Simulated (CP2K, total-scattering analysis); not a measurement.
# What would a diffractometer see in CaF2 at 1750 K?

The model: ab initio molecular dynamics with CP2K (PBE, Gaussian and plane waves, DZVP-MOLOPT-SR basis, GTH potentials, 400 Ry, CSVR thermostat, no spin, fixed volume). The average runs over 0.84 ps of 72 atoms, so shells between rare elements are rough. Mean temperature 1675 K, largest m.s.d. 2.23 Å², energy drift -3 meV an atom (last third less first, no steady trend); the first quarter of the run is discarded. Preparation: a classical melt of ZrO2 with the elements renamed and the cell rescaled, then 0.2 ps at 2010 K with a cheaper basis (mean temperature of the first stage 2024 K), too short to forget the start in full. So short a stretch relaxes bonds and nearest shells but still remembers its start. The density is set to 2.520 g/cm³. Composition: Ca 33.3, F 66.7 atom %. Production: 140 frames 0.006 ps apart at 1750 K, fixed volume.

S(Q) is the Faber–Ziman total, Σ ci cj fi fj (Sij − 1)/⟨f⟩² + 1. Below 4 Å⁻¹ the partials are summed on the cell's own reciprocal vectors (from 0.59 Å⁻¹) and folded with a Gaussian of σ = 0.13 Å⁻¹; above it they are transforms of g(r) out to 7.3 Å, tapered over the last 40 %. The fold lowers sharp peaks, and with so few vectors their positions are good to about 0.1 Å⁻¹. X-rays take neutral-atom form factors, neutrons coherent lengths (Ca 4.7, F 5.654 fm). G(r) = 4πrρ₀[g(r) − 1] carries the resolution of a Lorch-windowed transform up to 20 Å⁻¹. The patterns are simulated, not measured. The cell is small: beyond half the box only the part of each shell inside it is counted, and low-Q values rest on few vectors.

Q: What peaks of S(Q) and neighbour shells come out?

Density 2.520 g/cm³, ρ₀ = 0.0583 Å⁻³. Mean square displacements over the run: Ca 2.14, F 2.23 Å²; the sample is a liquid as far as so short a run tells.

Maxima of S(Q), Q in Å⁻¹ (height): X-ray: 1.85 (0.81), 3.46 (1.40), 5.82 (1.08); neutron: 3.01 (1.27), 6.00 (1.08).

```tsv
Q (Å⁻¹)	X-ray	neutron
0.60	-0.03	0.11
0.80	-0.02	0.11
1.00	0.06	0.16
1.20	0.13	0.19
1.40	0.22	0.22
1.60	0.52	0.30
1.80	0.79	0.37
2.00	0.69	0.46
2.20	0.57	0.67
2.40	0.72	1.07
2.60	0.91	1.20
2.80	1.08	1.26
3.00	1.19	1.27
3.20	1.31	1.25
3.40	1.39	1.20
3.60	1.35	1.13
3.80	1.19	1.02
4.00	1.01	0.95
4.20	0.85	0.90
4.40	0.76	0.88
4.60	0.75	0.88
4.80	0.80	0.90
5.00	0.88	0.92
5.20	0.97	0.95
5.40	1.04	0.99
5.60	1.07	1.04
5.80	1.08	1.07
6.00	1.08	1.08
6.20	1.07	1.07
6.40	1.06	1.05
6.60	1.04	1.03
6.80	1.02	1.01
7.00	0.99	0.99
7.20	0.97	0.98
7.40	0.96	0.97
7.60	0.94	0.96
7.80	0.94	0.96
8.00	0.95	0.96
8.20	0.98	0.98
8.40	1.01	1.00
8.60	1.03	1.02
8.80	1.04	1.03
9.00	1.04	1.03
9.20	1.03	1.03
9.40	1.02	1.02
9.60	1.01	1.01
9.80	1.00	1.00
10.00	1.00	0.99
10.20	0.99	0.99
10.40	0.99	0.98
10.60	0.98	0.98
10.80	0.98	0.98
11.00	0.98	0.99
11.20	0.99	1.00
11.40	1.00	1.00
11.60	1.01	1.01
11.80	1.01	1.01
12.00	1.01	1.01
12.20	1.01	1.01
12.40	1.00	1.01
12.60	1.00	1.00
12.80	1.00	1.00
13.00	1.00	1.00
13.20	1.00	1.00
13.40	1.00	1.00
13.60	0.99	0.99
13.80	0.99	0.99
14.00	0.99	0.99
```

Maxima of G(r), r in Å (Å⁻²): X-ray: 2.29 (1.42), 3.88 (0.61); neutron: 2.31 (1.02), 5.46 (0.19).

| pair | first peak (Å) | g there | first minimum (Å) | g there | neighbours | X-ray weight (f = Z) | neutron weight |
| --- | --- | --- | --- | --- | --- | --- | --- |
| Ca–F | 2.21 | 3.9 | 3.36 | 0.46 | 7.0 F per Ca, 3.5 Ca per F | 0.50 | 0.41 |
| F–F | 2.97 | 1.8 | 3.96 | 0.90 | 9.9 | 0.22 | 0.50 |
| Ca–Ca | 3.87 | 2.7 | 5.26 | 0.66 | 11.6 | 0.28 | 0.09 |

Bonded neighbours (only these pairs count: cutoffs Ca–F 3.36 Å): Ca: 5 1.4 %, 6 29 %, 7 43 %, 8 22 %, 9 4.2 %; F: 2 3.8 %, 3 49 %, 4 41 %, 5 5.7 %. For Ca–F g doesn't fall to zero at the cutoff, so those shares hang on where it is put. F–Ca–F peak at 70° and Ca–F–Ca peak at 98°. These counts come from 15 frames.

Unlike atoms are nearest: the pair functions peak at 2.21 Å (Ca–F) and 2.97 Å (F–F). The ratio of these peaks, 1.34 (±0.04), compares with 1.73 for a triangle, 1.63 for a tetrahedron and 1.41 for an octahedron, and Ca has 7.0 anions. The weights that differ most between the probes (X-ray, neutron): F–F 0.22 and 0.50, Ca–Ca 0.28 and 0.09 and Ca–F 0.50 and 0.41.

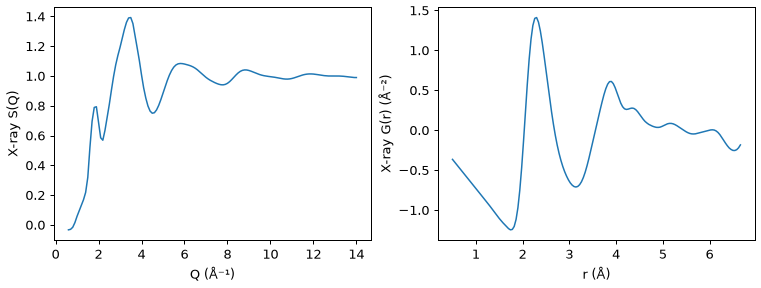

S(Q) and G(r).

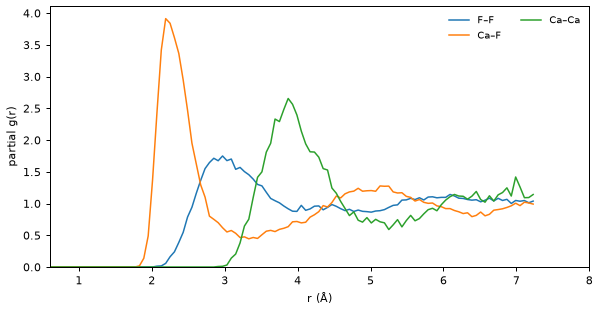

The partial pair functions with most weight.

Wall times in the study that this comes from, which may hold more runs than are used here (CP2K, dynamics, PBE, CaF2, 72 atoms), all on 4 MPI ranks of Arm Neoverse V2, shared host:

| basis | wall time |
| --- | --- |
| SZV | 14 min |
| DZVP | 1.5 h |

[Logs are printed without paths, hosts, clocks, repeated set-up lines and the standing remarks that a program may print on its own settings, such as how far it seeks lower states.]
